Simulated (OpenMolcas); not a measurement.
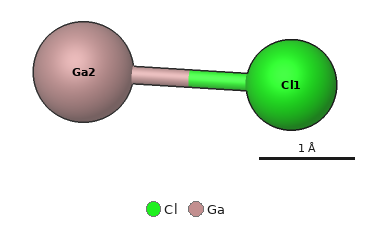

Fig. 1: The structure as given in the input (ball-and-stick view, seen at a tilt; atoms are numbered from 1 in the order of the input). Sticks mark near contacts.

## Run report: GaCl, excited-state calculation (part 1 of 3)

The run: excited-state calculation of GaCl, SMILES [Cl][Ga]. Method and program: CASPT2/ANO-R1, sfX2C (OpenMolcas 26.06).

The geometry comes from this level: PBE0-D4/def2-TZVP.

## Input
```
&GATEWAY
  Coord = struct.xyz
  Basis = ANO-R1
  Group = NoSym
  RICD

&SEWARD

&RASSCF
  FileOrb = $CurrDir/step2.RasOrb
  Spin = 1
  Nactel = 8 0 0
  Inactive = 20
  Ras2 = 7
  CIRoot = 2 2 1
  OrbListing = NoCore
  OrbAppear = Compact

&CASPT2
  XMultistate = all
  IPEA = 0.5
  Imaginary = 0.2

&RASSI
  NrOfJobIphs = 1 all
  IphNames
  JOBMIX
  EJob
```

## File struct.xyz
```
2

Cl     0.000000     0.000000    -0.023560
Ga     0.000000     0.000000     2.192160
```

Hardware: 1 thread of Intel Xeon (Granite Rapids), 64 GiB of memory available, shared host.

Launched with:
```bash
export MOLCAS_MEM=1860
pymolcas step14.input > step14.log
```

## What the program printed
```
--- Start Module: gateway ---

                                              &GATEWAY

                       available to each process: 1.9 GB of memory, 1 thread

++    Symmetry information:
      ---------------------

                    Character Table for C1

                             E
                    a        1  x, y, xy, Rz, z, xz, Ry, yz, Rx, I
--

++    Basis set information:
      ----------------------

      Basis set label: CL.ANO-R...4S3P1D.

      Electronic valence basis set:
      ------------------
      Associated Effective Charge  17.000000 au
      Associated Actual Charge     17.000000 au
      Nuclear Model: Finite nucleus - Gaussian distribution
        Gaussian exponent, Xi/bohr**(-2):  3.84638E+08

      Shell  nPrim  nBasis  Cartesian Spherical Contaminant
         s      17       4        X
         p      11       3        X
         d       7       1                 X

      Basis set label: GA.ANO-R...5S4P3D1F.

      Electronic valence basis set:
      ------------------
      Associated Effective Charge  31.000000 au
      Associated Actual Charge     31.000000 au
      Nuclear Model: Finite nucleus - Gaussian distribution
        Gaussian exponent, Xi/bohr**(-2):  2.62670E+08

      Shell  nPrim  nBasis  Cartesian Spherical Contaminant
         s      20       5        X
         p      15       4        X
         d       9       3                 X
         f       6       1                 X
--

++    Molecular structure info:
      -------------------------

                    ************************************************
                    **** Cartesian Coordinates / bohr, angstrom ****
                    ************************************************

     Center  Label                x              y              z                     x              y              z
        1      CL1              0.000000       0.000000      -0.044522              0.000000       0.000000      -0.023560
        2      GA2              0.000000       0.000000       4.142582              0.000000       0.000000       2.192160
--

            Nuclear Potential Energy            125.86264959 au

--- Stop Module: gateway /rc=_RC_ALL_IS_WELL_ ---
--- Module gateway spent 2 seconds ---

--- Start Module: seward ---

                                              &SEWARD

                       available to each process: 1.9 GB of memory, 1 thread

               SEWARD will generate:
                  Multipole Moment integrals up to order  2
                  Kinetic Energy integrals
                  Nuclear Attraction integrals (finite nuclei - Gaussian type)
                  One-Electron Hamiltonian integrals
                  Velocity integrals
                  Relativistic X2C integrals
                  Orbital angular momentum around (  0.0000   0.0000   2.7333 )
                  Velocity quadrupole around (  0.0000   0.0000   2.7333 )
                  Atomic mean-field integrals
                  RI decomposed two-electron repulsion integrals stored Cholesky style
                   - acCD auxiliary basis
                   - CD Threshold:   1.00E-04

                   Integrals are discarded if absolute value <: 1.00E-14
                   Integral cutoff threshold is set to       <: 1.00E-16

            Nuclear Potential Energy            125.86264959 au

      Basis set specifications :
      Symmetry species         a
      Basis functions           57

--- Stop Module: seward /rc=_RC_ALL_IS_WELL_ ---
--- Module seward spent 1 second ---

--- Start Module: rasscf ---

                                              &RASSCF

                       available to each process: 1.9 GB of memory, 1 thread

      Header of the ONEINT file:
      --------------------------

      OrdInt status: non-squared

      Cartesian coordinates in angstrom:
      -----------------------------------------------------
      No.  Label        X            Y            Z
      -----------------------------------------------------
       1   CL1        0.00000000   0.00000000  -0.02356000
       2   GA2        0.00000000   0.00000000   2.19216000
      -----------------------------------------------------
      Nuclear repulsion energy =  125.86264959

++    Wave function specifications:
      -----------------------------

      Number of closed shell electrons          40
      Number of electrons in active shells       8
      Max number of holes in RAS1 space          0
      Max nr of electrons in RAS3 space          0
      Number of inactive orbitals               20
      Number of active orbitals                  7
      Number of secondary orbitals              30
      Spin quantum number                      0.0
      State symmetry                             1
--

++    Orbital specifications:
      -----------------------

      Symmetry species                           1
                                                 a
      Frozen orbitals                            0
      Inactive orbitals                         20
      Active orbitals                            7
      RAS1 orbitals                              0
      RAS2 orbitals                              7
      RAS3 orbitals                              0
      Secondary orbitals                        30
      Deleted orbitals                           0
      Number of basis functions                 57
--

++    CI expansion specifications:
      ----------------------------

      Number of CSFs                           490
      Number of spin combinations              630
      Number of determinants                  1225
      Number of root(s) required                 2
      Root chosen for geometry opt.              2
      CI roots used                              1     2
      weights                                0.500 0.500
      highest root included in the CI            2
      max. size of the explicit Hamiltonian    200
--

++    Optimization specifications:
      ----------------------------

      RASSCF algorithm: LK RI/DF
      Maximum number of macro iterations       200
      Maximum number of SX iterations          100
      Threshold for RASSCF energy            1.000E-08
      Threshold for max MO rotation          1.000E-01
      Threshold for max BLB element          1.000E-04
      Level shift parameter                  5.000E-01
      Make Quasi-Newton update
--

      The MO-coefficients are taken from the file:
      step2.RasOrb
      Title: RASSCF average (pseudo-natural) orbitals

      Total molecular charge    0.00

      ************************************************************************************************************************
      *                                            Wave function control section                                             *
      ************************************************************************************************************************

                                         RASSCF iterations: Energy and convergence statistics
                                         ----------------------------------------------------

          iter iter root      energy       change     param      element    value   shift minimum  type update hh:mm:ss
 Nr of preliminary CI iterations:   3
      Total energies have been shifted. Add                -2000.00 au
        1   1    4    0  -403.19345700    0.00E+00  -2.43E-04   22  30 1  1.80E-04*  0.26   0.00    SX    NO    0:00:00
        2   1    4    0  -403.19345710   -9.62E-08*  1.29E-04   22  30 1  7.72E-05   0.26   0.00    SX    NO    0:00:00
        3   1    4    0  -403.19345711   -1.83E-08*  9.95E-05   22  30 1  4.01E-05   0.26   0.00    SX    NO    0:00:00
        4   5    4    0  -403.19345954   -2.42E-06* -1.74E-04   22  30 1 -1.15E-04*  0.26   0.00    SX    NO    0:00:00
        5   1    4    0  -403.19345959   -4.63E-08* -1.08E-04   22  30 1 -4.66E-05   0.26   1.52    QN   YES    0:00:00
        6   3    4    0  -403.19345961   -2.02E-08* -9.94E-05   22  30 1 -3.02E-05   0.26   1.08    QN   YES    0:00:00
        7   1    4    0  -403.19345961   -1.51E-09   4.00E-05   17  47 1 -2.22E-05   0.26   0.60    QN   YES    0:00:00
      Convergence after  7 iterations
        8   1    4    0  -403.19345961   -1.68E-09   4.00E-05   22  30 1 -3.67E-06   0.26   0.60    QN   YES    0:00:00

      ************************************************************************************************************************
                                                      Wave function printout:
                       occupation of active orbitals, and spin coupling of open shells (u,d: Spin up or down)
      ************************************************************************************************************************

      Note: transformation to natural orbitals
      has been made, which may change the order of the CSFs.

      printout of CI-coefficients larger than  0.05 for root  1
      energy=   -2403.284673
      conf/sym  1111111     Coeff  Weight
             1  2222000  -0.98272 0.96573
             6  2220020   0.06329 0.00401
            41  2u2ud0d   0.05155 0.00266
            57  u22d020  -0.06184 0.00382
           131  2022200   0.05049 0.00255
           224  uu22d0d  -0.05671 0.00322

      printout of CI-coefficients larger than  0.05 for root  2
      energy=   -2403.102246
      conf/sym  1111111     Coeff  Weight
             4  222u0d0   0.98085 0.96207
            63  u22d0ud   0.10939 0.01197
            65  u22u0dd  -0.06576 0.00432
           133  202u2d0   0.05125 0.00263
           188  022u0d2  -0.05507 0.00303

      Natural orbitals and occupation numbers for root  1
      sym 1:   1.980658   1.985346   1.992877   1.974131   0.017963   0.026534   0.022492

      Natural orbitals and occupation numbers for root  2
      sym 1:   1.964789   1.985217   1.995581   1.003708   0.016323   1.003457   0.030924

      ************************************************************************************************************************
      *                                                    Final results                                                     *
      ************************************************************************************************************************

++    Final optimization conditions:
      ------------------------------

      Average CI energy                           -2403.19345961
      RASSCF energy for state  2                  -2403.10224591
      Super-CI energy                                -0.00000000
      RASSCF energy change                            0.00000000
      Max change in MO coefficients              -4.565E-05
      Max non-diagonal density matrix element     4.005E-05
      Maximum BLB matrix element                 -3.665E-06
      (orbital pair  22,  30 in symmetry   1)
      Norm of electronic gradient            7.935E-02
--

      Final state energy(ies):
      ------------------------

::    RASSCF root number  1 Total energy:  -2403.28467331
::    RASSCF root number  2 Total energy:  -2403.10224591

++    Molecular orbitals:
      -------------------

      Pseudonatural active orbitals and approximate occupation numbers

      MOLECULAR ORBITALS FOR SYMMETRY SPECIES 1: a

      INDEX  ENERGY  OCCUPATION COEFFICIENTS ...
          1 -383.7357    2.0000
                19 GA2    1s     ( 0.9950)
          2 -105.2072    2.0000
                 1 CL1    1s     ( 0.9987)
          3  -49.3086    2.0000
                19 GA2    1s     ( 0.1001)  20 GA2    2s     ( 0.9873)  21 GA2    3s     (-0.1234)
          4  -42.7651    2.0000
                24 GA2    2px    ( 0.9988)
          5  -42.7648    2.0000
                28 GA2    2py    ( 0.9988)
          6  -42.7641    2.0000
                32 GA2    2pz    ( 1.0000)
          7  -10.6209    2.0000
                 2 CL1    2s     ( 0.9985)
          8   -8.0223    2.0000
                11 CL1    2pz    ( 1.0000)
          9   -8.0193    2.0000
                 8 CL1    2py    ( 0.9989)
         10   -8.0182    2.0000
                 5 CL1    2px    (-0.9988)
         11   -6.6044    2.0000
                20 GA2    2s     ( 0.1235)  21 GA2    3s     ( 0.9924)
         12   -4.5512    2.0000
                25 GA2    3px    ( 0.9988)
         13   -4.5494    2.0000
                33 GA2    3pz    ( 1.0000)
         14   -4.5490    2.0000
                29 GA2    3py    ( 0.9988)
         15   -1.1984    2.0000
                 3 CL1    3s     ( 0.1936)  42 GA2    3d0    ( 0.9250)  48 GA2    3d2+   (-0.2965)
         16   -1.1928    2.0000
                45 GA2    3d1+   ( 0.9979)
         17   -1.1926    2.0000
                36 GA2    3d2-   (-0.9955)
         18   -1.1920    2.0000
                42 GA2    3d0    ( 0.2882)  48 GA2    3d2+   ( 0.9502)
         19   -1.1896    2.0000
                39 GA2    3d1-   ( 0.9989)
         20   -1.0551    2.0000
                 3 CL1    3s     (-0.8639)  12 CL1    3pz    (-0.1243)  22 GA2    4s     (-0.2123)  42 GA2    3d0    ( 0.2405)

         21   -0.5531    1.9726
                 3 CL1    3s     (-0.4160)  12 CL1    3pz    ( 0.5525)  22 GA2    4s     ( 0.6635)
         22   -0.4648    1.9850
                 6 CL1    3px    ( 0.9611)  26 GA2    4px    ( 0.1057)
         23   -0.4647    1.9932
                 9 CL1    3py    (-0.9559)  30 GA2    4py    (-0.1273)
         24   -0.3033    1.4889
                 4 CL1    4s     ( 0.1009)  12 CL1    3pz    (-0.6523)  22 GA2    4s     ( 0.6600)  34 GA2    4pz    ( 0.4137)

         25    0.5256    0.0174
                 6 CL1    3px    (-0.1969)   7 CL1    4px    ( 0.3386)  17 CL1    3d1+   ( 0.7596)  26 GA2    4px    ( 0.3003)

         26   -0.0078    0.5161
                 9 CL1    3py    ( 0.3545)  30 GA2    4py    (-1.0110)
         27    0.3866    0.0268
                 3 CL1    3s     (-0.3656)   4 CL1    4s     (-0.2348)  12 CL1    3pz    (-0.5115)  13 CL1    4pz    ( 0.1963)
                16 CL1    3d0    ( 0.5074)  18 CL1    3d2+   (-0.1112)  22 GA2    4s     ( 0.2631)  34 GA2    4pz    (-0.7604)
                35 GA2    5pz    ( 0.1582)
         28    0.0686    0.0000
                 3 CL1    3s     ( 0.4109)   4 CL1    4s     ( 0.4463)  22 GA2    4s     (-0.2722)  23 GA2    5s     (-1.2160)
                34 GA2    4pz    ( 0.3652)
--
```

The OpenMolcas run behind this (2 atoms in its input) took 6.6 s of wall time on one thread of Intel Xeon 6975P-C (Granite Rapids). The machine was shared with other jobs, which can slow a run.
